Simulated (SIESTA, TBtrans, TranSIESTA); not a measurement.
**Transport through 3 layers of MgO(001) between Pt(100) leads (relaxed at zero bias, lead layers held)**

Which level of theory is enough for the transmission of 3 layers of MgO(001) between Pt(100) leads (relaxed at zero bias, lead layers held)? The current runs along the third cell vector; the first and last atoms are layers of the leads.

Program: SIESTA 5.4.2, TranSIESTA 5.4.2 and TBtrans 5.4.2. Level of theory: PBE, numerical atomic orbitals (DZP), PseudoDojo norm-conserving files converted to PSML; other levels are named step by step, in the first sound run; inputs show where later runs differ. Results are calculated unless marked as measured.

### 1. Starting point

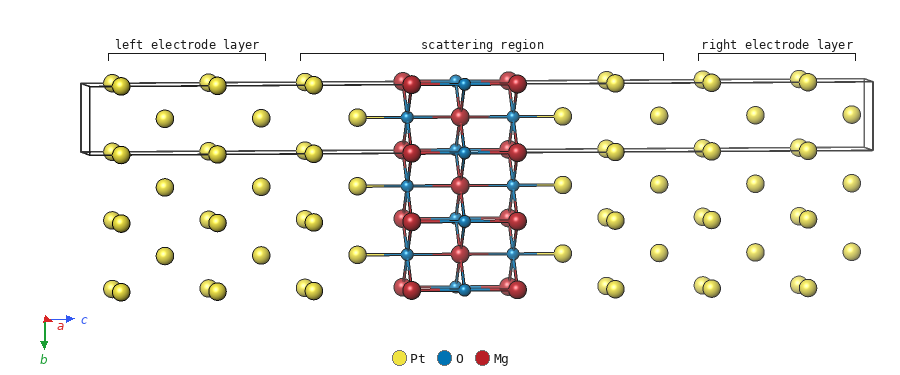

Start, viewed from the side, with the c axis across the page; platinum yellow, oxygen blue, magnesium red. 1×3×1 cells are drawn. Some periodic images of atoms are drawn too.

The cell holds 19 atoms: 13 Pt, 3 O and 3 Mg. Its edges and angles: a = 2.807 Å, b = 2.807 Å, c = 32.280 Å, α = 90.0°, β = 90.0°, γ = 90.0°. Regions: left electrode layer, 4 atoms (4 Pt); scattering region, 11 atoms (5 Pt, 3 O and 3 Mg); right electrode layer, 4 atoms (4 Pt). The structure's axis is c.

### 2. Relaxation with the leads held

The cell was put together by a script, and a conductance hangs on how the channel binds, so the channel relaxes first, in a cell of fixed length. The input lists the atoms that are held; the electrode layers are among them, since they must match the electrode run.

RELAX.fdf

```
SystemLabel RELAX
NumberOfAtoms 19
NumberOfSpecies 3
%block ChemicalSpeciesLabel
  1 78 Pt
  2 8 O
  3 12 Mg
%endblock ChemicalSpeciesLabel
LatticeConstant 1.0 Ang
%block LatticeVectors
  2.807214 0.000000 0.000000
  0.000000 2.807214 0.000000
  0.000000 0.000000 32.280000
%endblock LatticeVectors
AtomicCoordinatesFormat Ang
%block AtomicCoordinatesAndAtomicSpecies
  0.000000 0.000000 0.992500 1
  1.403607 1.403607 2.977500 1
  0.000000 0.000000 4.962500 1
  1.403607 1.403607 6.947500 1
  0.000000 0.000000 8.932500 1
  1.403607 1.403607 10.917500 1
  1.403607 1.403607 12.967500 2
  0.000000 0.000000 12.967500 3
  0.000000 0.000000 15.147500 2
  1.403607 1.403607 15.147500 3
  1.403607 1.403607 17.327500 2
  0.000000 0.000000 17.327500 3
  1.403607 1.403607 19.377500 1
  0.000000 0.000000 21.362500 1
  1.403607 1.403607 23.347500 1
  0.000000 0.000000 25.332500 1
  1.403607 1.403607 27.317500 1
  0.000000 0.000000 29.302500 1
  1.403607 1.403607 31.287500 1
%endblock AtomicCoordinatesAndAtomicSpecies
XC.Functional GGA
XC.Authors PBE
PAO.BasisSize DZP
PAO.EnergyShift 0.01 Ry
PAO.SplitNorm 0.15
Mesh.Cutoff 250 Ry
ElectronicTemperature 800 K
Spin non-polarized
MaxSCFIterations 70
SCF.MustConverge true
SCF.DM.Tolerance 0.001
SCF.H.Tolerance 0.01 eV
SCF.Mixer.Method Pulay
SCF.Mixer.Weight 0.05
SCF.Mixer.History 10
WriteMullikenPop 1
%block kgrid.MonkhorstPack
  6 0 0 0.0
  0 6 0 0.0
  0 0 2 0.0
%endblock kgrid.MonkhorstPack
Diag.ParallelOverK true
MD.TypeOfRun Broyden
MD.Steps 16
MD.MaxForceTol 0.08 eV/Ang
MD.MaxDispl 0.15 Ang
Geometry.Must.Converge false
WriteForces true
WriteMDXmol true
%block Geometry.Constraints
  atom [1 -- 4]
  atom [16 -- 19]
%endblock Geometry.Constraints
```

On the command line:

```console
OMP_NUM_THREADS=1 mpirun -n 4 siesta RELAX.fdf > relax.out
```

Log:

```text
[set-up: chosen lines alone; mixer, timer, moment and ruler lines and repeats of a warning are left out throughout]
                           *  WELCOME TO SIESTA  *
reinit: Reading from file RELAX.fdf
reinit: System Label: RELAX
Semicore shell(s) with  8 electrons included in the valence for Pt
Semicore shell(s) with  8 electrons included in the valence for Mg
%block PAO.Basis                 # Define Basis set
# WARNING: This information might be incomplete!
Pt                    5                    # Species label, number of l-shells
 n=5   0   1                         # n, l, Nzeta
   2.496
   1.000
 n=6   0   2                         # n, l, Nzeta
   6.393      4.658
   1.000      1.000
 n=5   1   1                         # n, l, Nzeta
   2.949
   1.000
 n=6   1   1                         # n, l, Nzeta
   6.393
   1.000
 n=5   2   2                         # n, l, Nzeta
   4.859      3.270
   1.000      1.000
O                     2                    # Species label, number of l-shells
 n=2   0   2                         # n, l, Nzeta
   3.532      2.299
   1.000      1.000
 n=2   1   2 P   1                   # n, l, Nzeta, Polarization, NzetaPol
   4.300      2.782
   1.000      1.000
Mg                    4                    # Species label, number of l-shells
 n=2   0   1                         # n, l, Nzeta
   2.332
   1.000
 n=3   0   2                         # n, l, Nzeta
   7.124      5.248
   1.000      1.000
 n=2   1   1                         # n, l, Nzeta
   2.593
   1.000
 n=3   1   1                         # n, l, Nzeta
   7.124
   1.000
%endblock PAO.Basis
siesta: System type = bulk
initatomlists: Number of atoms, orbitals, and projectors:     19   313   479
redata: Spin configuration                          = none
redata: Mesh Cutoff                                 =   250.0000 Ry
redata: Max. number of SCF Iter                     =       70
Total number of electrons:   282.000000
siesta: k-grid: Number of k-points = 46
  [ 1 -- 4 ]
  [ 16 -- 19 ]
                        Begin Broyden opt. move =      0
Attempting to read DM from file... Failed...
InitMesh: MESH = 30 x 30 x 320 = 288000
InitMesh: Mesh cutoff (required, used) =   250.000   271.603 Ry
[...]
iscf     Eharris(eV)        E_KS(eV)     FreeEng(eV)     dDmax    Ef(eV) dHmax(eV)
   scf:    1   -51819.026080   -52203.086676   -52203.368471  1.282867  0.359786118.386847
   scf:    2   -36819.144521   -47639.193946   -47639.365427  1.561954  0.027671579.049512
   scf:    3   -50432.385493   -52205.725961   -52205.973534  1.419624 -0.299906130.555508
   scf:    4   -52123.331766   -52319.665160   -52319.950839  0.422574 -0.410824 48.756185
   scf:    5   -52369.544079   -52363.813221   -52364.145386  0.222614 -0.802145 23.085698
   scf:    6   -52362.384890   -52366.229280   -52366.562617  0.032899 -0.819951 15.544480
   scf:    7   -52334.189491   -52361.657543   -52361.981471  0.254468 -1.641661 44.445343
   scf:    8   -52031.526520   -52291.166913   -52291.489531  0.286245 -2.284553 93.595516
   scf:    9   -52291.536416   -52291.604100   -52291.928483  0.034020 -2.326635 94.747767
   scf:   10   -52393.326729   -52350.162335   -52350.500784  0.066110 -2.274922 58.969097
   scf:   11   -52354.336340   -52352.269901   -52352.609229  0.005927 -2.281145 57.004559
   scf:   12   -52214.441251   -52348.914242   -52349.247953  0.241187 -2.213615 61.143521
[... 172 or more further cycles, with the geometry moves between them ...]
   scf:   11   -52374.231321   -52374.954121   -52375.335823  0.005036 -2.641329 28.211318
   scf:   12   -52367.973906   -52381.792452   -52382.178710  0.071176 -2.633986 16.166901
   scf:   13   -52349.322289   -52375.711847   -52376.093670  0.074700 -2.629488 28.425544
   scf:   14   -52358.801943   -52380.015130   -52380.400378  0.072994 -2.626271 20.344980
   scf:   15   -52381.495091   -52384.173402   -52384.560023  0.040573 -2.625379  5.209874
   scf:   16   -52384.486812   -52384.435999   -52384.823103  0.008919 -2.624552  0.531565
   scf:   17   -52384.427789   -52384.437391   -52384.824553  0.001590 -2.624083  0.460089
   scf:   18   -52384.438076   -52384.437975   -52384.825148  0.000314 -2.624176  0.401066
   scf:   19   -52384.438821   -52384.439527   -52384.826632  0.001135 -2.624089  0.072649
   scf:   20   -52384.439545   -52384.439597   -52384.826720  0.000301 -2.623997  0.015048
   scf:   21   -52384.439601   -52384.439602   -52384.826723  0.000123 -2.624026  0.012419
   scf:   22   -52384.439602   -52384.439602   -52384.826725  0.000117 -2.624061  0.009257
SCF Convergence by DM+H criterion
max |DM_out - DM_in|         :     0.0001166110
max |H_out - H_in|      (eV) :     0.0092573948
SCF cycle converged after 22 iterations
[...]
siesta: E_KS(eV) =           -52384.4396
[...]
Max    0.078023    constrained
[...]
outcoor: Relaxed atomic coordinates (Ang):
[...]
siesta: Final energy (eV):
siesta:  Band Struct. =   -9261.629920
siesta:       Kinetic =   16878.112019
siesta:       Hartree =   11779.474225
siesta:         Edftu =       0.000000
siesta:       Eso     =       0.000000
siesta:    Ext. field =       0.000000
siesta:         Exch. =   -8836.806578
siesta:         Corr. =    -568.193904
siesta:     Bulk bias =       0.000000
siesta:   Exch.-corr. =   -9405.000482
siesta:  Ion-electron =  -42434.143536
siesta:       Ion-ion =  -29202.881828
siesta:       Ekinion =       0.000000
siesta: D3 dispersion =       0.000000
siesta:         Total =  -52384.439602
siesta:         Fermi =      -2.624061
siesta: Atomic forces (eV/Ang):
siesta:      1   -0.000000    0.000000    0.026412
siesta:      2   -0.000000   -0.000000   -0.022722
siesta:      3    0.000000   -0.000000    0.043972
siesta:      4   -0.000000    0.000000   -0.809260
siesta:      5    0.000001    0.000000   -0.003053
siesta:      6   -0.000000   -0.000000    0.051201
siesta:      7    0.000000    0.000001   -0.044120
siesta:      8   -0.000001   -0.000000   -0.026726
siesta:      9   -0.000000    0.000000   -0.003942
siesta:     10    0.000000   -0.000001    0.020864
siesta:     11   -0.000000    0.000002    0.078023
siesta:     12    0.000002   -0.000002   -0.014899
siesta:     13    0.000000    0.000000    0.069612
siesta:     14   -0.000001    0.000000    0.037645
siesta:     15    0.000000    0.000000    0.044944
siesta:     16   -0.000000   -0.000000    0.492533
siesta:     17    0.000000   -0.000000   -0.004426
siesta:     18   -0.000000   -0.000000   -0.029015
siesta:     19   -0.000000    0.000000    0.009480
siesta: ----------------------------------------
siesta:    Tot    0.000001   -0.000001   -0.083477
[...]
WARNING: BASIS_ENTHALPY and BASIS_HARRIS_ENTHALPY files are deprecated. They will be removed in future releases.
[...]
Mulliken Atomic Populations:
Atom #   charge [q] valence [e]  Species
     1     0.000044   17.999956  Pt
     2     0.000618   17.999382  Pt
     3     0.005718   17.994282  Pt
     4    -0.002076   18.002076  Pt
     5    -0.015999   18.015999  Pt
     6     0.028028   17.971972  Pt
     7    -0.951000    6.951000  O
     8     0.930960    9.069040  Mg
     9    -1.068229    7.068229  O
    10     1.079334    8.920666  Mg
    11    -0.944792    6.944792  O
    12     0.922786    9.077214  Mg
    13     0.025477   17.974523  Pt
    14    -0.009135   18.009135  Pt
    15    -0.007835   18.007835  Pt
    16     0.001037   17.998963  Pt
    17     0.004539   17.995461  Pt
    18     0.000063   17.999937  Pt
    19     0.000462   17.999538  Pt
--------------------
 Total    -0.000000
[...]
Job completed
Job completed
```

Wall time 7.7 min (4 MPI ranks of Arm Neoverse V1, shared host); peak memory 0.96 GiB.

Relaxation path:

```csv
step,energy less that of the first step (eV)
1,0.0000
2,-0.5858
3,-0.6786
4,-0.7158
5,-0.7417
6,-0.7542
7,-0.7588
```

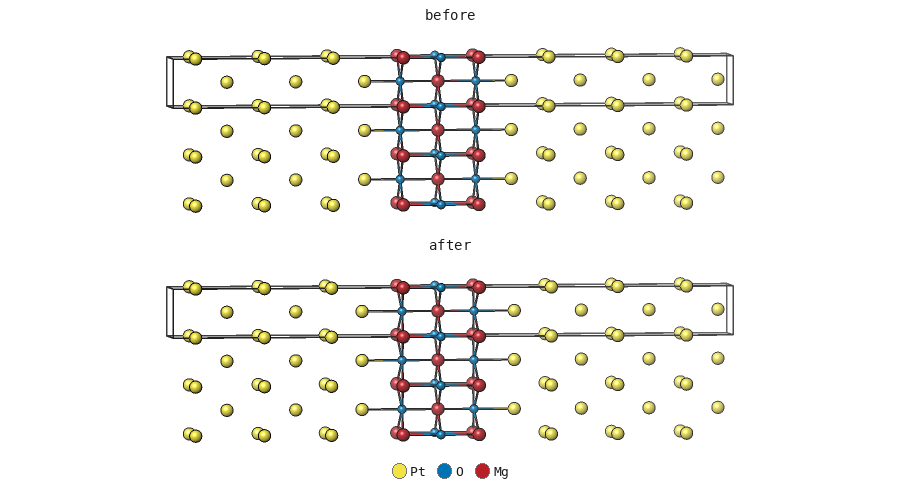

The structure before and after the relaxation, drawn at the same scale.

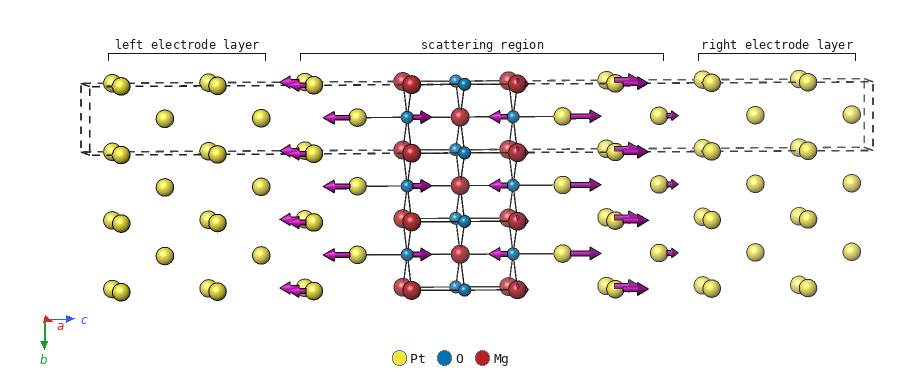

Displacements in the relaxation, exaggerated; the longest in the cell stands for 0.17 Å. 1×3×1 cells are drawn. Some periodic images of atoms are drawn too.

The atoms that moved most (Å):

```csv
atom,dx,dy,dz,length
Pt13,0.000,0.000,0.169,0.169
Pt6,0.000,0.000,-0.148,0.148
Pt14,0.000,0.000,0.142,0.142
O7,0.000,0.000,0.108,0.108
O11,0.000,0.000,-0.107,0.107
Pt5,0.000,0.000,-0.099,0.099
Pt15,0.000,0.000,0.066,0.066
Mg12,0.000,0.000,0.020,0.020
```

The relaxed structure:

```cif
data_structure
_symmetry_space_group_name_H-M 'P 1'
_symmetry_Int_Tables_number 1
_cell_length_a 2.8072
_cell_length_b 2.8072
_cell_length_c 32.2800
_cell_angle_alpha 90.000
_cell_angle_beta 90.000
_cell_angle_gamma 90.000
_cell_volume 254.38
loop_
_atom_site_label
_atom_site_type_symbol
_atom_site_fract_x
_atom_site_fract_y
_atom_site_fract_z
_atom_site_occupancy
Pt1 Pt 0.00000 0.00000 0.03075 1
Pt2 Pt 0.50000 0.50000 0.09224 1
Pt3 Pt 0.00000 0.00000 0.15373 1
Pt4 Pt 0.50000 0.50000 0.21523 1
Pt5 Pt 0.00000 0.00000 0.27366 1
Pt6 Pt 0.50000 0.50000 0.33363 1
O7 O 0.50000 0.50000 0.40507 1
Mg8 Mg 0.00000 0.00000 0.40150 1
O9 O 0.00000 0.00000 0.46914 1
Mg10 Mg 0.50000 0.50000 0.46914 1
O11 O 0.50000 0.50000 0.53348 1
Mg12 Mg 0.00000 0.00000 0.53741 1
Pt13 Pt 0.50000 0.50000 0.60552 1
Pt14 Pt 0.00000 0.00000 0.66618 1
Pt15 Pt 0.50000 0.50000 0.72534 1
Pt16 Pt 0.00000 0.00000 0.78477 1
Pt17 Pt 0.50000 0.50000 0.84627 1
Pt18 Pt 0.00000 0.00000 0.90776 1
Pt19 Pt 0.50000 0.50000 0.96925 1
```

This step gave:

- free energy: -52384.8267 eV
- Fermi energy: -2.624 eV
- orbitals: 313
- largest force component on a free atom: 0.07802 eV/Å
- geometry steps: 8

The path lists 7 of the run's 8 geometries; the energy of the last one is missing from the table. From the first geometry to the last the energy changes by -0.763 eV.

### 3. Bulk run of the lead

This step: PBE, numerical atomic orbitals (DZP), PseudoDojo norm-conserving files converted to PSML; periodic bulk run (SIESTA 5.4.2).

System of this step: principal layer of the lead. The structure is cubic, space group Fm-3m (No. 225). Conventional cell: a = 3.970 Å, b = 3.970 Å, c = 3.970 Å, α = 90.00°, β = 90.00°, γ = 90.00°. Nearest to Pt lie 12 Pt at 2.81 Å.

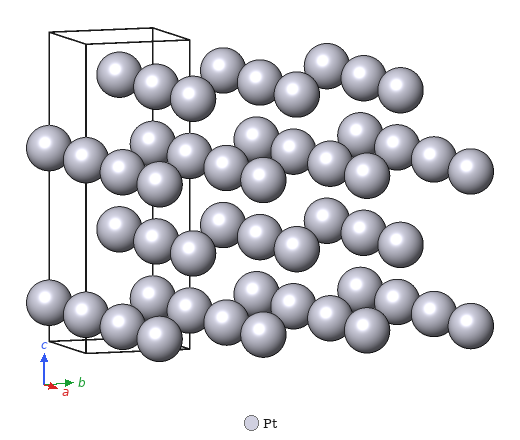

The cell of this step (platinum light grey). 3×3×1 cells are drawn. Some periodic images of atoms are drawn too.

The half-infinite leads enter through self-energies, which come from the Hamiltonian of one bulk principal layer. This run also gives the lead's Fermi level, to which the junction is matched.

ELEC.fdf

```
SystemLabel ELEC
NumberOfAtoms 4
NumberOfSpecies 3
%block ChemicalSpeciesLabel
  1 78 Pt
  2 8 O
  3 12 Mg
%endblock ChemicalSpeciesLabel
LatticeConstant 1.0 Ang
%block LatticeVectors
  2.807214 0.000000 0.000000
  0.000000 2.807214 0.000000
  0.000000 0.000000 7.940000
%endblock LatticeVectors
AtomicCoordinatesFormat Ang
%block AtomicCoordinatesAndAtomicSpecies
  0.000000 0.000000 0.992500 1
  1.403607 1.403607 2.977500 1
  0.000000 0.000000 4.962500 1
  1.403607 1.403607 6.947500 1
%endblock AtomicCoordinatesAndAtomicSpecies
XC.Functional GGA
XC.Authors PBE
PAO.BasisSize DZP
PAO.EnergyShift 0.01 Ry
PAO.SplitNorm 0.15
Mesh.Cutoff 300 Ry
ElectronicTemperature 300 K
Spin non-polarized
MaxSCFIterations 200
SCF.MustConverge true
SCF.DM.Tolerance 0.0001
SCF.H.Tolerance 0.001 eV
SCF.Mixer.Method Pulay
SCF.Mixer.Weight 0.05
SCF.Mixer.History 10
WriteMullikenPop 1
%block kgrid.MonkhorstPack
  10 0 0 0.0
  0 10 0 0.0
  0 0 12 0.0
%endblock kgrid.MonkhorstPack
Diag.ParallelOverK true
TS.HS.Save true
TS.DE.Save true
```

On the command line:

```console
OMP_NUM_THREADS=1 mpirun -n 4 siesta ELEC.fdf > dzp.lead.out
```

Log:

```text
[set-up: chosen lines alone; mixer, timer, moment and ruler lines and repeats of a warning are left out throughout]
                           *  WELCOME TO SIESTA  *
reinit: Reading from file ELEC.fdf
reinit: System Label: ELEC
Semicore shell(s) with  8 electrons included in the valence for Pt
Semicore shell(s) with  8 electrons included in the valence for Mg
%block PAO.Basis                 # Define Basis set
# WARNING: This information might be incomplete!
Pt                    5                    # Species label, number of l-shells
 n=5   0   1                         # n, l, Nzeta
   2.496
   1.000
 n=6   0   2                         # n, l, Nzeta
   6.393      4.658
   1.000      1.000
 n=5   1   1                         # n, l, Nzeta
   2.949
   1.000
 n=6   1   1                         # n, l, Nzeta
   6.393
   1.000
 n=5   2   2                         # n, l, Nzeta
   4.859      3.270
   1.000      1.000
O                     2                    # Species label, number of l-shells
 n=2   0   2                         # n, l, Nzeta
   3.532      2.299
   1.000      1.000
 n=2   1   2 P   1                   # n, l, Nzeta, Polarization, NzetaPol
   4.300      2.782
   1.000      1.000
Mg                    4                    # Species label, number of l-shells
 n=2   0   1                         # n, l, Nzeta
   2.332
   1.000
 n=3   0   2                         # n, l, Nzeta
   7.124      5.248
   1.000      1.000
 n=2   1   1                         # n, l, Nzeta
   2.593
   1.000
 n=3   1   1                         # n, l, Nzeta
   7.124
   1.000
%endblock PAO.Basis
siesta: System type = bulk
initatomlists: Number of atoms, orbitals, and projectors:      4    76   128
redata: Spin configuration                          = none
redata: Mesh Cutoff                                 =   300.0000 Ry
redata: Max. number of SCF Iter                     =      200
Total number of electrons:    72.000000
siesta: k-grid: Number of k-points = 660
Attempting to read DM from file... Failed...
InitMesh: MESH = 30 x 30 x 90 = 81000
InitMesh: Mesh cutoff (required, used) =   300.000   315.641 Ry
[...]
iscf     Eharris(eV)        E_KS(eV)     FreeEng(eV)     dDmax    Ef(eV) dHmax(eV)
   scf:    1   -14185.444964   -14201.009646   -14201.024335  1.023516  0.443747  9.494283
   scf:    2   -14204.487270   -14202.774156   -14202.789036  0.077497  0.191435  8.511179
   scf:    3   -14213.136028   -14209.918439   -14209.934255  0.586741 -2.035265  0.084728
   scf:    4   -14209.923016   -14209.921900   -14209.937530  0.010977 -1.990845  0.110233
   scf:    5   -14209.922777   -14209.922405   -14209.938097  0.010422 -2.058619  0.013811
   scf:    6   -14209.922431   -14209.922437   -14209.938103  0.002106 -2.047892  0.018491
   scf:    7   -14209.922445   -14209.922442   -14209.938117  0.000867 -2.054437  0.007057
mix: Pulay -- inversion failed, > SVD [rank/size] 3 / 6
   scf:    8   -14209.922436   -14209.922440   -14209.938121  0.000492 -2.056850  0.000624
   scf:    9   -14209.922440   -14209.922440   -14209.938121  0.000022 -2.056708  0.000338
SCF Convergence by DM+H criterion
max |DM_out - DM_in|         :     0.0000220764
max |H_out - H_in|      (eV) :     0.0003380366
SCF cycle converged after 9 iterations
[...]
siesta: E_KS(eV) =           -14209.9224
[...]
Max    0.003347    constrained
[...]
siesta: Final energy (eV):
siesta:  Band Struct. =   -2335.916984
siesta:       Kinetic =    4050.746366
siesta:       Hartree =    2127.652995
siesta:         Edftu =       0.000000
siesta:       Eso     =       0.000000
siesta:    Ext. field =       0.000000
siesta:         Exch. =   -2427.995053
siesta:         Corr. =    -156.971126
siesta:     Bulk bias =       0.000000
siesta:   Exch.-corr. =   -2584.966179
siesta:  Ion-electron =   -8788.997827
siesta:       Ion-ion =   -9014.357795
siesta:       Ekinion =       0.000000
siesta: D3 dispersion =       0.000000
siesta:         Total =  -14209.922440
siesta:         Fermi =      -2.056708
[...]
WARNING: BASIS_ENTHALPY and BASIS_HARRIS_ENTHALPY files are deprecated. They will be removed in future releases.
[...]
Mulliken Atomic Populations:
Atom #   charge [q] valence [e]  Species
     1     0.000000   18.000000  Pt
     2     0.000000   18.000000  Pt
     3    -0.000000   18.000000  Pt
     4    -0.000000   18.000000  Pt
--------------------
 Total    -0.000000
[...]
Job completed
Job completed
```

Run time: 13 s. Hardware: 4 MPI ranks; peak memory 0.71 GiB.

Numbers from this step:

```yaml
free_energy: -14209.9381 eV
fermi_energy: -2.057 eV
orbitals: 76
largest_coupling_past_the_next_principal_layer: 0 eV
```

SIESTA lists orbital radii in bohr. The longest on the lead's atoms, 6.39 bohr, is 3.38 Å, so two such orbitals overlap up to 6.77 Å; the nearest atoms of layers two apart are 10.12 Å apart. The projectors of the pseudopotentials let the Hamiltonian reach a little farther than the overlap.

A principal layer may touch only the next one. The stored Hamiltonian has no element past the next layer.

(Part 1 of 4 ends here.)

[Logs are printed without paths, hosts, clocks, repeated set-up lines and the standing remarks that a program may print on its own settings, such as how far it seeks lower states.]

[Hosts, paths, dates, database ids (printed as entryN), source tags and the programs' standing remarks are cut or masked in the printed files.]

[The hand estimate by Mott's formula is printed only where it lies within 25 % of the full integral.]
